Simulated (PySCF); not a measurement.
Input file:

```
{"job": {"kind": "epr"}, "charge": 0, "multiplicity": 3}
C      0.258726    -2.244080    -0.657213
O      1.279369    -1.591070    -0.922565
Al     1.386505     0.270609    -0.583193
O      1.819415     0.623739     1.028366
O      2.006032     0.936607    -2.016369
O     -0.828009    -1.909688    -0.157838
Al    -1.215014    -0.099811     0.265645
O     -2.669860     0.240089    -0.552210
O     -0.859088     0.192808     1.923567
H      1.115709     0.591284     1.696041
H      2.249543     1.859128    -2.107598
H     -3.090102     1.101045    -0.572312
H     -1.443153     0.011960     2.663015
```

Launched as:

```sh
OMP_NUM_THREADS=1 python cluster_run.py task.json out
```

Geometry: PBE0-D3(BJ)/def2-SVP.

These are results of UKS B3LYP, IGLO-III on Al C O, pcH-1 on H, non-relativistic, mean-field spin-orbit, GIAO (PySCF 2.14.0, density-fitted response routines), not measurements.

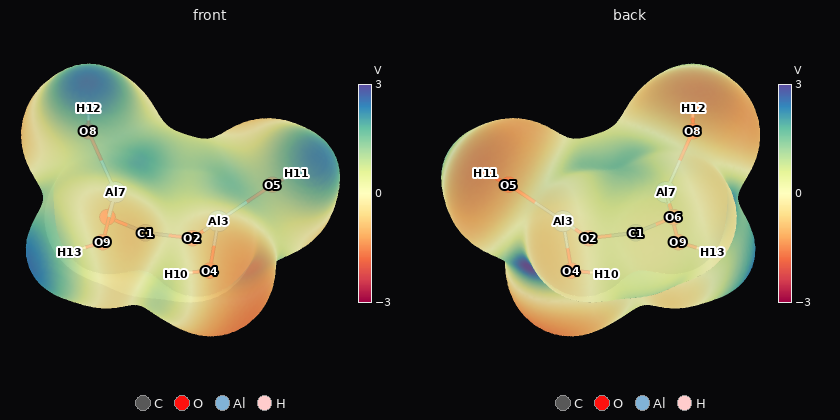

CH4Al2O6 (triplet). The electrostatic potential painted on the density surface at 0.002 e/bohr³, seen from the front and from behind; red is negative and blue positive.

**Describe the electrostatic potential map.**

The most negative region (about −1.5 V) lies over O4, the most positive (about +2.5 V) over Al3, Al7, H12 and H13. O4 is a likely acceptor of a hydrogen bond.

Timing: the PySCF run behind this (13 atoms in its input) took 4.3 min of wall time on one thread of Arm Neoverse V1, with a peak memory of 1.6 GiB. The host was shared with other jobs.
